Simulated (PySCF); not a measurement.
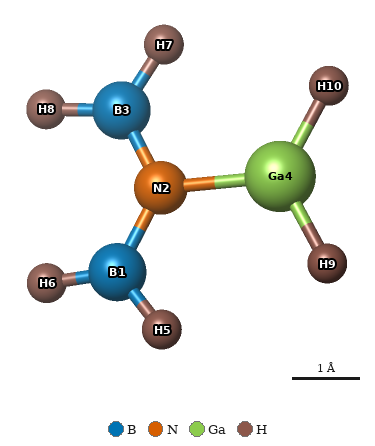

**Figure 1.** The starting structure (ball-and-stick view, seen at a tilt; atoms are numbered from 1 in the order of the input). Sticks mark near contacts. Bond lengths as drawn: B–H 1.13 to 1.20 Å, B–N 1.41 to 1.44 Å, Ga–H 1.56 to 1.61 Å and Ga–N 1.89 Å.

# Geometry relaxation of GaB$_{2}$NH$_{6}$

The run: geometry relaxation of GaB$_{2}$NH$_{6}$, SMILES B[N](B)[GaH2]. Method and program: PBE0-D3(BJ)/def2-SVP geometry optimisation, gas phase (PySCF 2.14.0).

### Input file
```
{"job": {"xc": "PBE0", "basis": "def2-SVP", "d3": "d3bj", "grid": 1, "shake": 0.01, "kind": "geom"}, "charge": 0, "multiplicity": 1}
B      0.050820    -1.338260     0.810300
N      0.191950    -0.107390     0.084520
B      1.408600     0.553990    -0.163020
Ga    -1.351950     0.721810    -0.630730
H     -1.070660    -1.753720     0.887010
H      0.939970    -1.854460     1.290370
H      1.404340     1.564960    -0.771850
H      2.454640     0.121930     0.234690
H     -2.760840    -0.004350    -0.368340
H     -1.216440     2.074570    -1.394010
```

The first line tells a small driver script what to run in PySCF; the rest is the geometry in Å.

Hardware: 1 CPU thread, shared host.

Launch command:
```bash
OMP_NUM_THREADS=1 python <driver script> task.json out
```

### What the program printed
```
step   0  E = -2032.22142837  max force = 0.032368
step   1  E = -2032.22634089  max force = 0.006864
step   2  E = -2032.22694264  max force = 0.002492
step   3  E = -2032.22712664  max force = 0.001061
step   4  E = -2032.22714395  max force = 0.000698
step   5  E = -2032.22716487  max force = 0.000306
step   6  E = -2032.22717795  max force = 0.000277
optimisation converged
```

### Trajectory as extended XYZ (Å, eV, eV/Å), 7 frames, from step=0 to step=6
```
10
Properties=species:S:1:pos:R:3:forces:R:3 step=0 energy=-55299.56176
B     0.0508   -1.3383    0.8103   -1.5488   1.4161  -1.0394
N     0.1920   -0.1074    0.0845   -0.6941  -0.2530  -0.0254
B     1.4086    0.5540   -0.1630    0.5812  -0.2392   0.2763
Ga   -1.3519    0.7218   -0.6307   -0.6605  -0.3180   0.1973
H    -1.0707   -1.7537    0.8870   -0.2213  -0.3781   0.1705
H     0.9400   -1.8545    1.2904    1.6644  -0.9373   0.8266
H     1.4043    1.5650   -0.7719    0.0193   0.7180  -0.4478
H     2.4546    0.1219    0.2347    0.2106  -0.2085   0.1439
H    -2.7608   -0.0043   -0.3683    0.5185   0.1778  -0.0765
H    -1.2164    2.0746   -1.3940    0.1307   0.0222  -0.0255
10
Properties=species:S:1:pos:R:3:forces:R:3 step=1 energy=-55299.69544
B     0.0319   -1.2764    0.7978    0.3260  -0.1462   0.2116
N     0.1435   -0.0434    0.0866    0.1565  -0.0374   0.1078
B     1.4024    0.6049   -0.1147   -0.0826   0.0598  -0.0608
Ga   -1.4246    0.6955   -0.6390    0.1981   0.1200  -0.3530
H    -1.0498   -1.8047    0.9186   -0.0714  -0.0268  -0.0066
H     1.0160   -1.8005    1.3010   -0.1881   0.1593  -0.1552
H     1.4408    1.6483   -0.7357    0.0084  -0.0169   0.0371
H     2.4211    0.1166    0.3128    0.0220  -0.0505   0.0401
H    -2.6458   -0.2411   -0.6014   -0.3425  -0.1150   0.0876
H    -1.2841    2.0812   -1.3442   -0.0264   0.0538   0.0914
10
Properties=species:S:1:pos:R:3:forces:R:3 step=2 energy=-55299.71182
B     0.0570   -1.2767    0.8006    0.0722  -0.1148   0.0579
N     0.1379   -0.0550    0.0646   -0.0520  -0.0921  -0.0492
B     1.3984    0.5942   -0.1144    0.0198   0.0817  -0.0019
Ga   -1.4328    0.6656   -0.7035   -0.0180   0.0765   0.1281
H    -1.0063   -1.8457    0.9301   -0.0308   0.0342  -0.0204
H     1.0562   -1.7515    1.2996   -0.0575   0.0458  -0.0265
H     1.4692    1.6366   -0.7315   -0.0420  -0.0162  -0.0130
H     2.3996    0.1005    0.3525   -0.0019  -0.0033   0.0025
H    -2.7474   -0.1803   -0.5974    0.1079  -0.0039  -0.0174
H    -1.2803    2.0927   -1.3190    0.0022  -0.0079  -0.0602
10
Properties=species:S:1:pos:R:3:forces:R:3 step=3 energy=-55299.71682
B     0.0515   -1.2847    0.8007   -0.0102  -0.0152   0.0096
N     0.1462   -0.0600    0.0698    0.0016  -0.0545  -0.0165
B     1.4003    0.6000   -0.1150   -0.0243   0.0339  -0.0007
Ga   -1.4208    0.6735   -0.6888   -0.0118   0.0342   0.0371
H    -1.0273   -1.8281    0.9159    0.0117  -0.0120   0.0086
H     1.0377   -1.7743    1.3052   -0.0051   0.0255  -0.0168
H     1.4407    1.6416   -0.7356    0.0186   0.0006  -0.0016
H     2.4129    0.1197    0.3418   -0.0069  -0.0060   0.0043
H    -2.7145   -0.1972   -0.5798    0.0260   0.0118  -0.0075
H    -1.2752    2.0898   -1.3325    0.0005  -0.0182  -0.0164
10
Properties=species:S:1:pos:R:3:forces:R:3 step=4 energy=-55299.71729
B     0.0503   -1.2865    0.7984    0.0341  -0.0081   0.0163
N     0.1413   -0.0604    0.0690   -0.0359  -0.0033  -0.0143
B     1.3951    0.6009   -0.1139    0.0183  -0.0097   0.0221
Ga   -1.4242    0.6828   -0.6813    0.0206   0.0021  -0.0313
H    -1.0205   -1.8430    0.9243   -0.0041   0.0258  -0.0164
H     1.0441   -1.7658    1.2949    0.0097  -0.0060   0.0011
H     1.4473    1.6439   -0.7311   -0.0200  -0.0034  -0.0004
H     2.4036    0.1140    0.3447    0.0063   0.0033   0.0006
H    -2.7111   -0.1927   -0.5746   -0.0285   0.0035   0.0140
H    -1.2745    2.0870   -1.3487   -0.0006  -0.0041   0.0082
10
Properties=species:S:1:pos:R:3:forces:R:3 step=5 energy=-55299.71786
B     0.0546   -1.2882    0.7982   -0.0093  -0.0045  -0.0025
N     0.1412   -0.0629    0.0674   -0.0035  -0.0126  -0.0030
B     1.3944    0.6001   -0.1125    0.0006   0.0156   0.0040
Ga   -1.4244    0.6805   -0.6833    0.0157  -0.0001  -0.0103
H    -1.0179   -1.8416    0.9206   -0.0006  -0.0002   0.0021
H     1.0485   -1.7671    1.2948    0.0061  -0.0029   0.0008
H     1.4401    1.6432   -0.7300    0.0024   0.0011  -0.0009
H     2.4043    0.1174    0.3476   -0.0012   0.0028  -0.0008
H    -2.7191   -0.1838   -0.5685   -0.0110   0.0005   0.0119
H    -1.2700    2.0828   -1.3526    0.0007   0.0004  -0.0013
10
Properties=species:S:1:pos:R:3:forces:R:3 step=6 energy=-55299.71822
B     0.0562   -1.2921    0.7963   -0.0082   0.0078  -0.0143
N     0.1422   -0.0667    0.0650    0.0030  -0.0041  -0.0064
B     1.3928    0.6026   -0.1118   -0.0044   0.0031   0.0088
Ga   -1.4227    0.6779   -0.6856   -0.0073   0.0015   0.0107
H    -1.0168   -1.8448    0.9173    0.0023  -0.0052   0.0058
H     1.0505   -1.7703    1.2927    0.0050  -0.0043   0.0026
H     1.4344    1.6463   -0.7287    0.0038  -0.0007  -0.0009
H     2.4040    0.1253    0.3510   -0.0002   0.0009  -0.0001
H    -2.7252   -0.1737   -0.5519    0.0047   0.0024   0.0035
H    -1.2638    2.0758   -1.3626    0.0014  -0.0014  -0.0098
```

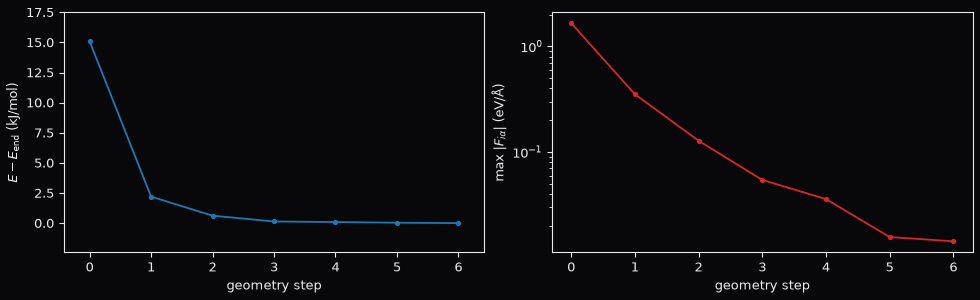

**Figure 2.** Progress of the relaxation, step by step (steps are counted from 0).

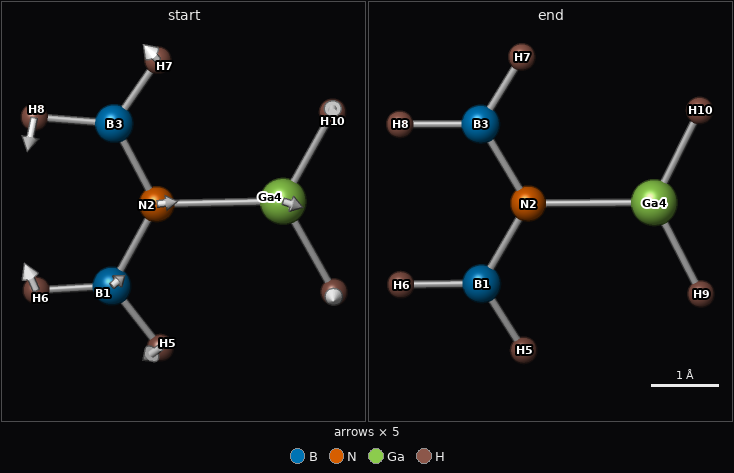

**Figure 3.** Before (left) and after (right) the relaxation, at one scale (ball-and-stick view, seen at a tilt). The white arrows give the displacements, magnified 5 times. After 6 geometry steps the energy has fallen by 15.1 kJ/mol. The largest force component goes from 1.7 to 0.014 eV/Å. The largest move after the best rigid fit is that of H8, 0.11 Å. Largest moves by element: H 0.11 Å, Ga 0.07 Å, N 0.07 Å, B 0.06 Å. Distances before and after: B1–H6 1.135 → 1.210 Å, Ga4–H9 1.607 → 1.562 Å, B3–H7 1.180 → 1.213 Å, N2–B3 1.407 → 1.429 Å. Among the angles that change: N2–B1–H5 114.9° → 119.7°, H9–Ga4–H10 123.3° → 127.6°, B1–N2–B3 125.2° → 121.2°. (Atoms are counted from 1 in the order of the input.)

### Key numbers

| quantity | value |
| --- | --- |
| outcome | converged |
| total energy | −2032.227178 hartree |
| dipole moment | 1.47 D |
| point group | C2 |
| wall time | 27 s |
| peak memory | 0.43 GiB |

Hardware: one thread of Arm Neoverse V1. The machine was shared with other jobs.
